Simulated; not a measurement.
C₂H₅O: several calculations on one system

## 1. Relaxation

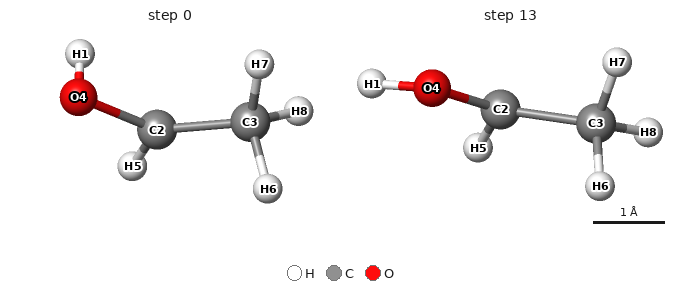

The structure of C2H5O (multiplicity 2) (started from a transition state, displaced along its imaginary mode) before (left) and after (right) a relaxation, at one scale.

A ball-and-stick model, seen from a free direction.

These are results of an electronic-structure code, UKS PBE0-D4/def2-TZVP, not measurements. (force threshold 0.005 eV/Å; at most 200 steps)

**Describe what moved and what it gained.**

H1 moves most after the best rigid fit: 0.80 Å. By element the largest moves are H 0.80 Å, C 0.29 Å, O 0.23 Å. Near-neighbour distances that change, for instance: H1–O4 0.754 → 0.960 Å, C2–O4 1.455 → 1.366 Å, C2–C3 1.421 → 1.475 Å, C2–H5 1.060 → 1.087 Å. Among the angles between lasting bonds that change: H1–O4–C2 84.4° → 109.3°, C3–C2–H5 130.0° → 121.2°, O4–C2–H5 111.1° → 116.8°. Among other motions, groups turn about C2–O4 by about 70°. After 11 accepted moves (13 points after the start) the energy has fallen by 63.9 kcal/mol. Largest force component: 17 eV/Å at the start, 0.0026 eV/Å at the end. The line search rejected the trial steps at points 7, 11 of the run, counted from 0.

## 2. Relaxation

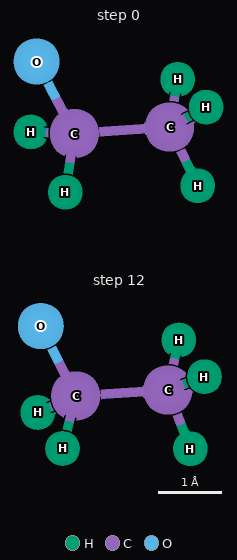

The structure of C2H5O (multiplicity 2) (started from a transition state, displaced along its imaginary mode) before (top) and after (bottom) a relaxation, at one scale.

A ball-and-stick model, seen at a tilt.

Computed with an electronic-structure code, UKS PBE0-D4/def2-TZVP. Settings: force threshold 0.005 eV/Å; at most 200 steps.

Summarise the run.

The atom that moves furthest after the best rigid fit is an H atom (0.29 Å). By element the largest moves are H 0.29 Å, O 0.10 Å, C 0.05 Å. Among the contacts that change: C–H 1.047 → 1.109 Å, C–C 1.563 → 1.515 Å, C–H 1.144 → 1.108 Å, C–O 1.381 → 1.356 Å. Among the angles between lasting bonds that change: H–C–O 86.6° → 106.6°, O–C–H 116.2° → 107.6°, H–C–H 110.6° → 102.4°. The energy falls by 0.439 eV in 9 accepted moves (12 points after the start). Largest force component: 2.3 eV/Å at the start, 0.0022 eV/Å at the end. The line search rejected the trial steps at points 4, 6, 8 of the run, counted from 0.

## 3. Reaction

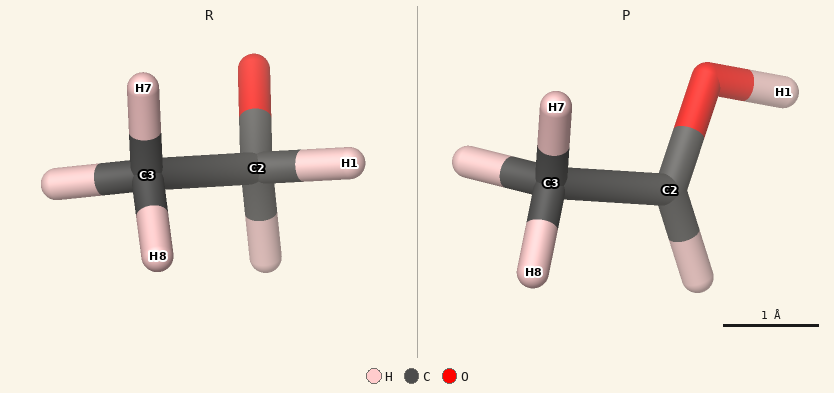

Reactant (R) and product (P) of one elementary step of C2H5O (multiplicity 2). Style: stick. Shown from a free direction.

Stationary points at PBE0-D4/def2-TZVP, single-point energies with CCSD(T)/CBS (def2-TZVPP where no basis is named). The energies are electronic, without zero-point or thermal terms, and both ends are the minima reached downhill from the saddle, with any fragments still in contact. CCSD(T)/CBS stands for a frozen-core estimate: MP2 correlation extrapolated from def2-TZVPP and def2-QZVPP, CCSD(T) minus MP2 from the smaller set.

R:
```xyz
8

H    -0.5743   -1.4020   -0.2449
C    -0.1083   -0.6107    0.3761
C     0.1366    0.6521   -0.4247
O    -0.8880   -0.4728    1.4769
H     0.8399   -1.0864    0.6945
H     0.6385    1.4018    0.1900
H    -0.8086    1.0731   -0.7724
H     0.7640    0.4449   -1.2954
```

P:
```xyz
8

H    -1.0623   -1.6295    1.2007
C     0.0636   -0.5866    0.0607
C     0.2459    0.7703   -0.4876
O    -1.0425   -0.7371    0.8473
H     0.9170   -1.2209    0.2872
H     0.4498    1.5157    0.2966
H    -0.6534    1.1010   -1.0161
H     1.0818    0.7869   -1.1887
```

What is the transition state like, and how high is the barrier?

Answer. From R over the saddle to P, a bond forms: H1–O4 (1.98 → 1.21 → 0.96 Å). A bond breaks: H1–C2 (1.11 → 1.27 → 1.91 Å). The saddle has one imaginary mode, 1956i cm⁻¹. With CCSD(T)/CBS the barrier is 1.28 eV from R and 1.78 eV from P, and P lies 0.51 eV below R.

Saddle geometry:

```xyz
8

H    -0.9315   -1.3447    0.2162
C     0.0627   -0.5713    0.3370
C     0.1892    0.6848   -0.4489
O    -0.9757   -0.6981    1.2321
H     0.9754   -1.1225    0.5828
H     0.5818    1.4847    0.1922
H    -0.7815    1.0104   -0.8263
H     0.8796    0.5566   -1.2850
```

The saddle point in the same view, with dashed sticks for the bonds that form or break:

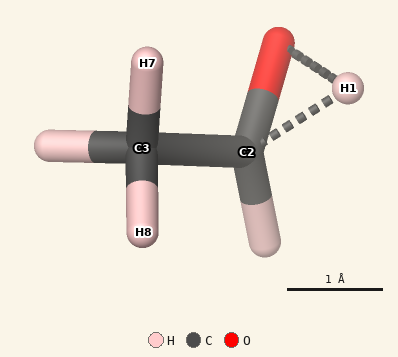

Wall times with 8 atoms in the input, where recorded: PBE0-D4/def2-TZVP (2 runs), 26 to 43 s each; PBE0-D4/def2-TZVP vibrational analysis (3 runs), 53 to 63 s each. They ran on 2 threads (processor not recorded). This isn't a like-for-like benchmark. The program was a development build.
